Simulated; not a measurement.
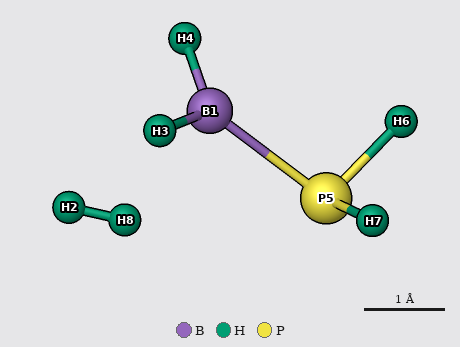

This is the input geometry for a relaxation of BPH6. The picture is a ball-and-stick view, seen at a tilt.

The run was meant to prepare an end point of a later path (reaction) calculation, from a guessed geometry; whether the relaxed structure still is that end point isn't judged here.

Theory: RKS LDA/6-31G*.

Input
```yaml
crystal:
  periodic: [false, false, false]
  atoms:
    - { symbol: B, position_ang: [0.108918, -0.595543, -0.126136] }
    - { symbol: H, position_ang: [-0.137699, 0.603423, 1.925331] }
    - { symbol: H, position_ang: [1.115529, 0.062956, -0.193929] }
    - { symbol: H, position_ang: [-0.960473, -0.129246, -0.430751] }
    - { symbol: P, position_ang: [0.193352, -2.366819, 0.546632] }
    - { symbol: H, position_ang: [-0.708939, -3.045903, -0.329181] }
    - { symbol: H, position_ang: [1.422224, -2.832805, -0.013165] }
    - { symbol: H, position_ang: [-0.135912, -0.118462, 1.863499] }
basis:
  gaussian: { orbitals: "6-31G*" }
hamiltonian:
  xc: lda
relax:
  f_tol: 0.03
  max_steps: 50
```

Launched with:
```bash
dft run input.yaml --threads 1 --pin off --max-ram 2048MiB --backend cpu --events-out ev --progress --plain --runs-dir out
```

Predict the outcome.

Answer. The largest move after the best rigid fit is that of H8, 0.65 Å. Largest moves by element: H 0.65 Å, P 0.24 Å, B 0.13 Å. Among the contacts that change: B1–P5 1.897 → 1.841 Å, H2–H8 0.725 → 0.771 Å, P5–H6 1.429 → 1.425 Å. Among the angles between lasting bonds that change: B1–P5–H6 101.4° → 107.6°, B1–P5–H7 101.8° → 107.6°, H6–P5–H7 98.5° → 101.2°. Over 20 accepted moves (25 points after the start) the energy falls by 2.17 kcal/mol. Largest force component: 1.8 eV/Å at the start, 0.0052 eV/Å at the end. The line search rejected the trial steps at points 5, 9, 12, 15, 19 of the run, counted from 0. The forces were under the threshold at step 13 (counted from 0), but the run went on from there.

History of the run:

```json
{"step": "0", "E − E(0), kcal/mol": "0.00", "largest force component, eV/Å": "1.8403", "note": ""}
{"step": "1", "E − E(0), kcal/mol": "-1.41", "largest force component, eV/Å": "0.3650", "note": ""}
{"step": "2", "E − E(0), kcal/mol": "-1.55", "largest force component, eV/Å": "0.2408", "note": ""}
{"step": "3", "E − E(0), kcal/mol": "-1.70", "largest force component, eV/Å": "0.1270", "note": ""}
{"step": "4", "E − E(0), kcal/mol": "-1.82", "largest force component, eV/Å": "0.1245", "note": ""}
{"step": "5", "E − E(0), kcal/mol": "-1.23", "largest force component, eV/Å": "0.5810", "note": "rejected"}
{"step": "6", "E − E(0), kcal/mol": "-1.89", "largest force component, eV/Å": "0.0502", "note": ""}
{"step": "7", "E − E(0), kcal/mol": "-1.92", "largest force component, eV/Å": "0.0527", "note": ""}
{"step": "8", "E − E(0), kcal/mol": "-1.92", "largest force component, eV/Å": "0.1087", "note": ""}
{"step": "9", "E − E(0), kcal/mol": "-1.07", "largest force component, eV/Å": "1.2007", "note": "rejected"}
{"step": "10", "E − E(0), kcal/mol": "-1.95", "largest force component, eV/Å": "0.0724", "note": ""}
{"step": "11", "E − E(0), kcal/mol": "-1.96", "largest force component, eV/Å": "0.0351", "note": ""}
{"step": "12", "E − E(0), kcal/mol": "-1.95", "largest force component, eV/Å": "0.1040", "note": "rejected"}
{"step": "13", "E − E(0), kcal/mol": "-1.96", "largest force component, eV/Å": "0.0183", "note": ""}
{"step": "14", "E − E(0), kcal/mol": "-1.96", "largest force component, eV/Å": "0.2520", "note": ""}
{"step": "15", "E − E(0), kcal/mol": "-1.96", "largest force component, eV/Å": "0.1880", "note": "rejected"}
{"step": "16", "E − E(0), kcal/mol": "-2.01", "largest force component, eV/Å": "0.1048", "note": ""}
{"step": "17", "E − E(0), kcal/mol": "-2.04", "largest force component, eV/Å": "0.0546", "note": ""}
{"step": "18", "E − E(0), kcal/mol": "-2.08", "largest force component, eV/Å": "0.0609", "note": ""}
{"step": "19", "E − E(0), kcal/mol": "-1.89", "largest force component, eV/Å": "0.6814", "note": "rejected"}
{"step": "20", "E − E(0), kcal/mol": "-2.12", "largest force component, eV/Å": "0.0410", "note": ""}
{"step": "21", "E − E(0), kcal/mol": "-2.13", "largest force component, eV/Å": "0.1915", "note": ""}
{"step": "22", "E − E(0), kcal/mol": "-2.16", "largest force component, eV/Å": "0.0155", "note": ""}
{"step": "23", "E − E(0), kcal/mol": "-2.16", "largest force component, eV/Å": "0.0406", "note": ""}
{"step": "24", "E − E(0), kcal/mol": "-2.17", "largest force component, eV/Å": "0.0319", "note": ""}
{"step": "25", "E − E(0), kcal/mol": "-2.17", "largest force component, eV/Å": "0.0052", "note": ""}
```

The structure at the end:

```xyz
8

B     0.1420   -0.7209   -0.1636
H    -0.2645    0.7642    2.4366
H     1.1370   -0.0402   -0.1370
H    -0.9417   -0.2276   -0.3545
P     0.2482   -2.4874    0.3431
H    -0.7187   -3.2113   -0.4121
H     1.4623   -3.0146   -0.1837
H    -0.1676    0.5154    1.7135
```

After the run, drawn alike:

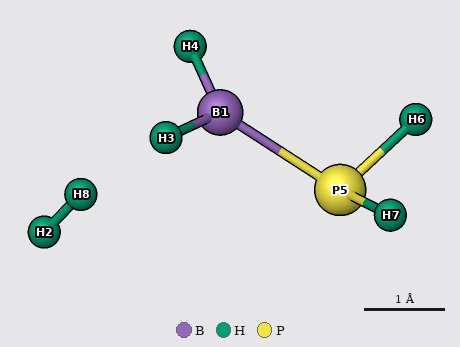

Time and hardware: the LDA/6-31G* relaxation behind this (8 atoms in its input) needed 18 s of wall time on one thread of Intel Xeon 6975P-C (Granite Rapids), with a peak memory of 0.12 GiB. The host was shared, and the program was a development build.
